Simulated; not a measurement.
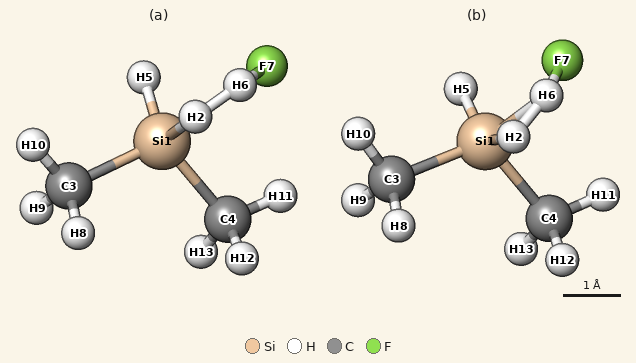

The structure of C2H9FSi before (left) and after (right) a saddle-point search, at one scale.

A ball-and-stick model, seen at a tilt.

The calculation used an electronic-structure code, RKS PBE0-D4/def2-SVP.

The input:
```yaml
crystal:
  periodic: [false, false, false]
  atoms:
    - {symbol: Si, position_ang: [0.081700, 0.218300, 0.458500]}
    - {symbol: H, position_ang: [1.811600, -0.436400, 0.070600]}
    - {symbol: C, position_ang: [-0.674200, -1.519200, 0.705400]}
    - {symbol: C, position_ang: [-0.563300, 0.941100, -1.164100]}
    - {symbol: H, position_ang: [-0.059500, 0.954200, 1.702300]}
    - {symbol: H, position_ang: [2.234400, 0.490500, 0.102900]}
    - {symbol: F, position_ang: [1.785800, 1.725400, 0.332100]}
    - {symbol: H, position_ang: [-0.569600, -2.145200, -0.176800]}
    - {symbol: H, position_ang: [-1.735900, -1.449600, 0.926900]}
    - {symbol: H, position_ang: [-0.208600, -2.045100, 1.534100]}
    - {symbol: H, position_ang: [-0.190800, 1.947100, -1.319300]}
    - {symbol: H, position_ang: [-0.262600, 0.337900, -2.016400]}
    - {symbol: H, position_ang: [-1.649000, 0.981000, -1.156300]}
basis:
  gaussian: {orbitals: def2-SVP}
hamiltonian: {xc: pbe0, dispersion: d4}
saddle:
  max_steps: 30
```

Launched with:
```bash
dft run in.yaml --threads 4 --pin off --events-out ev --progress --plain --max-ram 9574MiB
```

Describe what moved and what it gained.

Answer. The run was cut off at its time limit before the relaxation converged, so the last structure is only a point on the way. The input was poor on purpose: no mode guess. After 18 geometry steps the energy has fallen by 0.665 eV. Largest force component: 2.1 eV/Å at the start, 0.0089 eV/Å at the end. The largest move after the best rigid fit is that of F7, 0.44 Å. By element the largest moves are F 0.44 Å, H 0.36 Å, C 0.16 Å, Si 0.09 Å. Near-neighbour distances that change, for instance: Si1–H6 2.199 → 1.854 Å, Si1–F7 2.278 → 1.998 Å, H6–F7 1.334 → 1.153 Å, Si1–H2 1.890 → 1.734 Å. Bond angles that change, for instance: C4–Si1–H5 120.6° → 112.2°, C3–Si1–H5 108.2° → 102.3°, C3–Si1–C4 108.9° → 112.5°.

Cost: the run behind this (13 atoms in its input) was stopped at its time limit after 2.5 min of wall time on 4 threads of Arm Neoverse N1. The host was shared, and the program was a development build.
